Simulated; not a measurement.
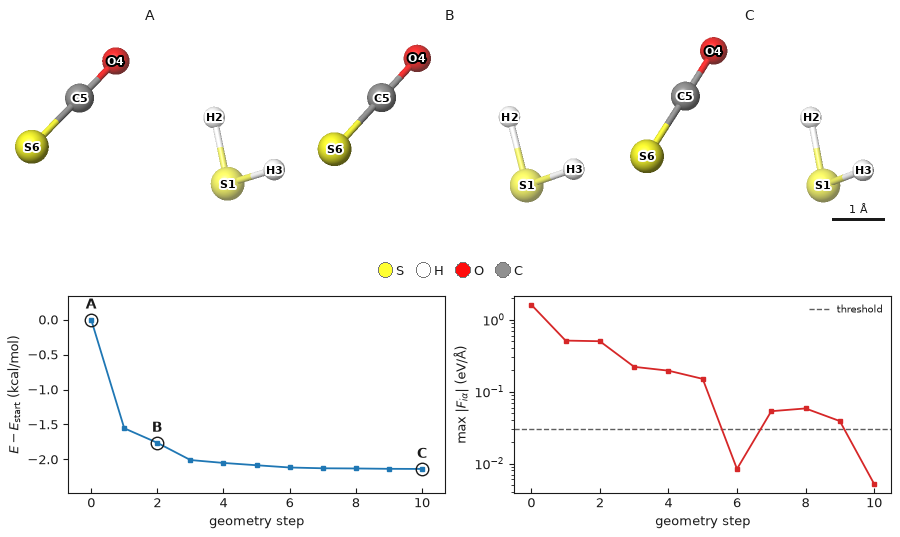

Frames of a relaxation of CH2OS2 (coarse preliminary run), marked on the history of the run. The picture is a ball-and-stick view, seen from a free direction.

All numbers below come from RKS PBE-D4/def2-SVP. (force threshold 0.03 eV/Å; at most 250 steps)

**What happens along the run?**

The atom that moves furthest after the best rigid fit is S6 (0.36 Å). Largest moves by element: S 0.36 Å, H 0.27 Å, O 0.21 Å, C 0.13 Å. Near-neighbour distances that change, for instance: C5–S6 1.537 → 1.572 Å, S1–H2 1.328 → 1.361 Å, O4–C5 1.155 → 1.175 Å. Over 10 geometry steps the energy falls by 2.14 kcal/mol. The largest force component goes from 1.6 to 0.0052 eV/Å. The forces were under the threshold at step 6 (counted from 0), but the run went on from there. Cost: 6 s on 4 threads of Arm Neoverse V1 (shared host). From step 0 to 2: H2 moves most (0.11 Å), energy −1.76 kcal/mol. From step 2 to 10: S6 moves most (0.28 Å), energy −0.37 kcal/mol.

| step | E − E(0), kcal/mol | largest force component, eV/Å |
| --- | --- | --- |
| 0 | 0.00 | 1.6202 |
| 1 | -1.55 | 0.5133 |
| 2 | -1.76 | 0.5029 |
| 3 | -2.01 | 0.2214 |
| 4 | -2.05 | 0.1958 |
| 5 | -2.08 | 0.1505 |
| 6 | -2.12 | 0.0084 |
| 7 | -2.13 | 0.0534 |
| 8 | -2.13 | 0.0584 |
| 9 | -2.13 | 0.0389 |
| 10 | -2.14 | 0.0052 |

Limits of the set-up: the start holds two separate molecules, 2.6 Å apart at their closest, whose relative position is a soft coordinate.
